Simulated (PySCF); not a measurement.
C6H12S (SMILES C=CSCCCC)

```yaml
atoms:
  - { symbol: C, position_ang: [3.5686, 0.4970, 0.4413] }
  - { symbol: C, position_ang: [3.0109, 0.0804, -0.6843] }
  - { symbol: S, position_ang: [1.3155, -0.0157, -1.0880] }
  - { symbol: C, position_ang: [0.4918, 0.6051, 0.4240] }
  - { symbol: C, position_ang: [-1.0179, 0.6006, 0.2418] }
  - { symbol: C, position_ang: [-1.5830, -0.8116, 0.1087] }
  - { symbol: C, position_ang: [-3.0914, -0.7990, -0.0990] }
  - { symbol: H, position_ang: [4.6396, 0.4986, 0.5458] }
  - { symbol: H, position_ang: [3.0059, 0.8464, 1.2881] }
  - { symbol: H, position_ang: [3.6025, -0.2658, -1.5182] }
  - { symbol: H, position_ang: [0.8593, 1.6172, 0.5978] }
  - { symbol: H, position_ang: [0.7871, -0.0453, 1.2484] }
  - { symbol: H, position_ang: [-1.4704, 1.0954, 1.1056] }
  - { symbol: H, position_ang: [-1.2741, 1.1800, -0.6481] }
  - { symbol: H, position_ang: [-1.3430, -1.3819, 1.0092] }
  - { symbol: H, position_ang: [-1.1036, -1.3062, -0.7381] }
  - { symbol: H, position_ang: [-3.5892, -0.3150, 0.7387] }
  - { symbol: H, position_ang: [-3.3454, -0.2574, -1.0073] }
  - { symbol: H, position_ang: [-3.4729, -1.8135, -0.1864] }
```

Geometry: GFN2-xTB.

Method: PySCF 2.14.0, PBE0/pcSseg-1, SCF density, gas phase, non-relativistic.

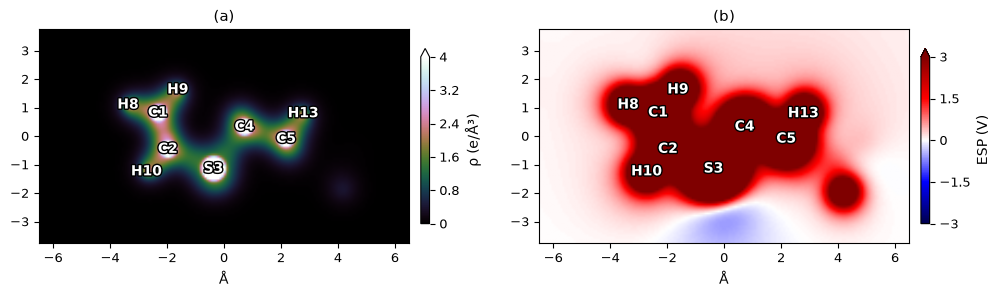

Figure 1. (a) total electron density; (b) molecular electrostatic potential on the plane of atoms S3, C4 and C5.

Interpret the plot.

Answer.
- The plane passes through C, S and H nuclei.
- C–C (1.32 Å): ρ is about 2.3 e/Å³ halfway.
- C–S (1.75 Å): ρ is about 1.4 e/Å³ halfway.
- C–H (1.08 Å): ρ is about 2 e/Å³ halfway.
- C–C (1.52 Å): ρ is about 1.6 e/Å³ halfway.
- C–S (1.83 Å): ρ is about 1.2 e/Å³ halfway.
- In this plane, outside the dense part of the molecule, the potential is most negative (−0.6 V) near S3.

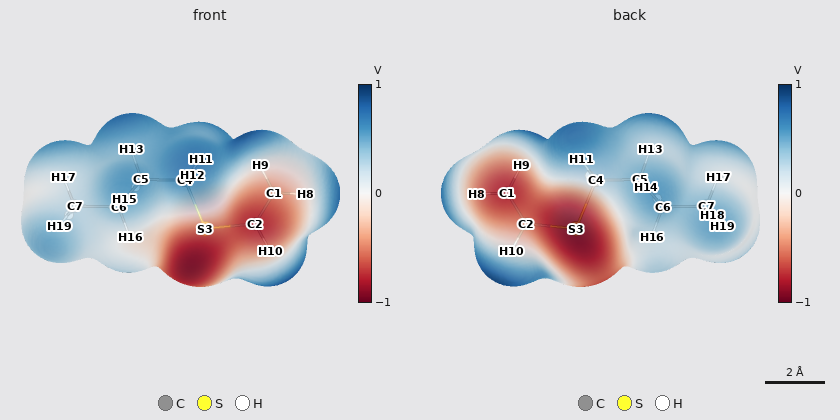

Figure 2. The molecular electrostatic potential painted on the density surface at 0.002 e/bohr³, seen from the front and from behind; the colour scale runs from red (negative) to blue (positive).

Where is the surface potential most negative and most positive?

Answer. The most negative region (about −1.0 V) lies over S3, the most positive (about +0.9 V) over H9 and H10.

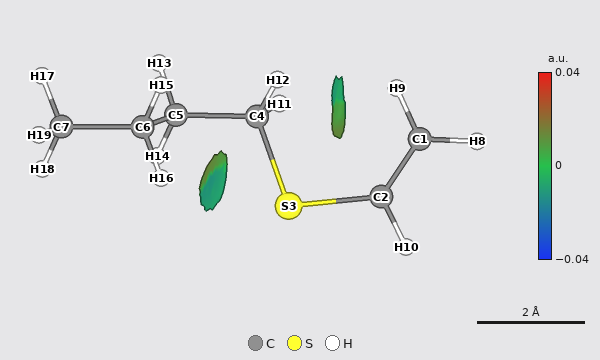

Figure 3. Non-covalent interaction (NCI) plot: the surface where the reduced density gradient is 0.6, for densities under 0.05 a.u., coloured by sign(λ₂)ρ; seen at a tilt.

Identify the weak interactions.

Answer.
- Between H16 and C6 on one side and S3 and C4 on the other: a weak contact, attractive (blue-green) on one side and crowded (olive to red) on the other
- Between H9 and C1 on one side and C4 and H11 on the other: a weak contact, attractive (blue-green) on one side and crowded (olive to red) on the other

Run time: the PBE0/pcSseg-1 NMR shielding run behind this (19 atoms in its input) needed 53 s (wall time) on one thread of Arm Neoverse N1, with a peak memory of 0.83 GiB. The host was shared with other jobs, which can slow a run.
